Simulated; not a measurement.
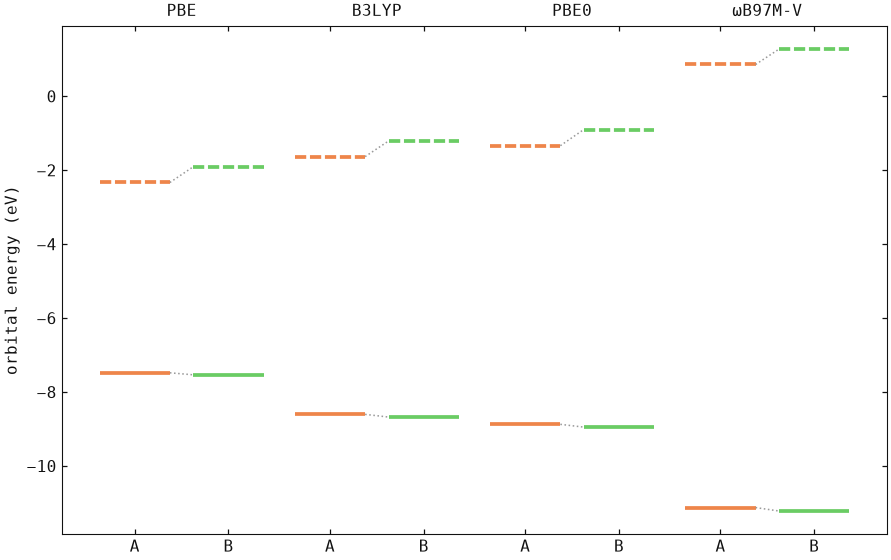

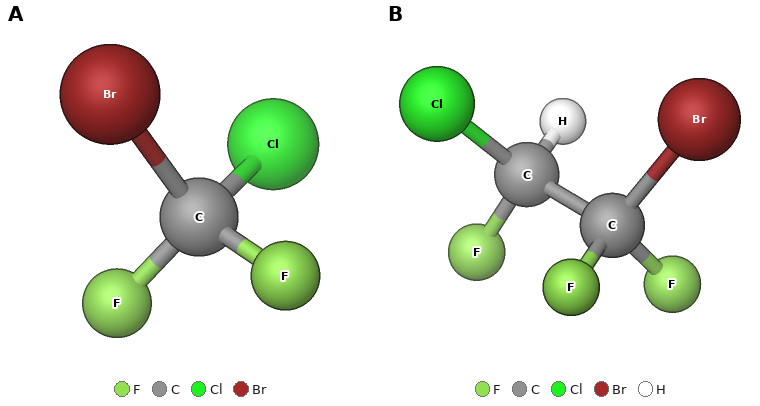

One change: A, CBrClF₂ (SMILES FC(F)(Cl)Br), becomes B, C₂HBrClF₃ (SMILES F[C@@H](Cl)C(F)(F)Br). Cl on C is replaced by CHClF (bound through C). HOMO (solid) and LUMO (dashed) computed in def2-TZVPP at PBE0-D4/def2-TZVP geometries, both minima by their frequencies, gas phase. Empty levels above zero depend strongly on the basis.

### What does the change do to HOMO and LUMO?

PBE: the HOMO falls by 0.05 eV, the LUMO rises by 0.43 eV, and the separation goes from 5.15 to 5.63 eV. B3LYP: the HOMO falls by 0.07 eV, the LUMO rises by 0.42 eV, and the separation goes from 6.97 to 7.47 eV. PBE0: the HOMO falls by 0.08 eV, the LUMO rises by 0.44 eV, and the separation goes from 7.54 to 8.05 eV. ωB97M-V: the HOMO falls by 0.09 eV, the LUMO rises by 0.42 eV, and the separation goes from 11.99 to 12.50 eV.

### Do the functionals agree on the effect?

They agree on the direction for both levels; the HOMO shift lies between −0.09 and −0.05 eV and the LUMO shift between 0.42 and 0.44 eV, while the separations themselves differ by up to 6.9 eV between functionals.

Caveats: one conformer of each flexible molecule.
